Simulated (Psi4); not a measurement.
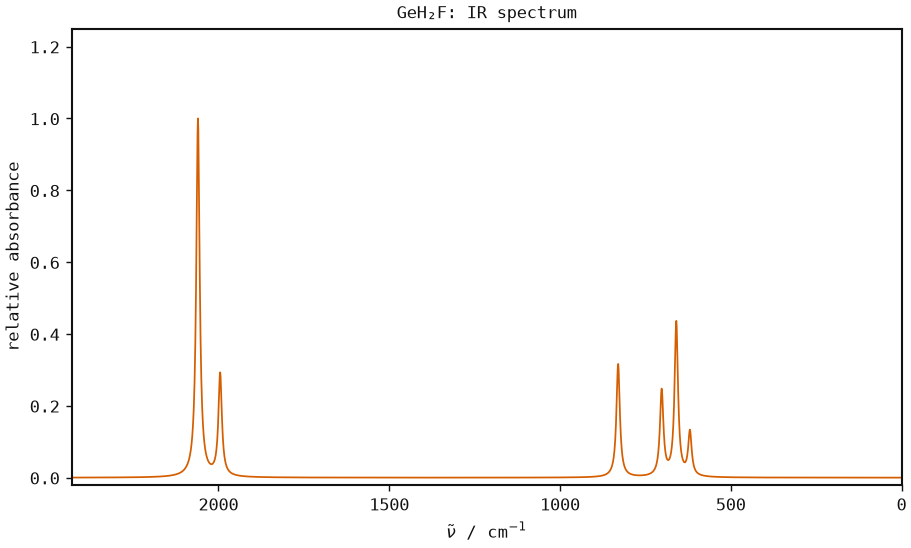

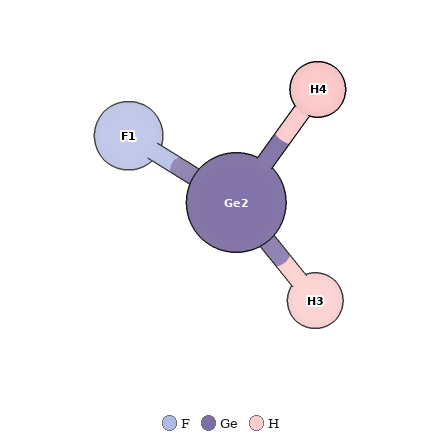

Infrared spectrum of GeH₂F, SMILES [F][GeH2], doublet. Unscaled harmonic wavenumbers and double-harmonic intensities, B3LYP/6-311G(d,p) in Psi4, at a geometry relaxed at this level, isolated molecule. Lorentzian lines of 12 cm⁻¹ full width. Close modes add up in the curve.

Which lines are the most intense?

2060.1 cm⁻¹ (178.0 km/mol), 659.6 cm⁻¹ (76.5 km/mol) and 829.8 cm⁻¹ (56.4 km/mol).

List the modes.

```csv
cm⁻¹,km/mol
619.7,21.9
659.6,76.5
702.3,42.6
829.8,56.4
1995.1,50.9
2060.1,178.0
```

Timing: the Psi4 run behind this (4 atoms in its input) took 3 min of wall time on one thread of AMD EPYC 7R43 (Zen 3). The host was shared with other jobs.
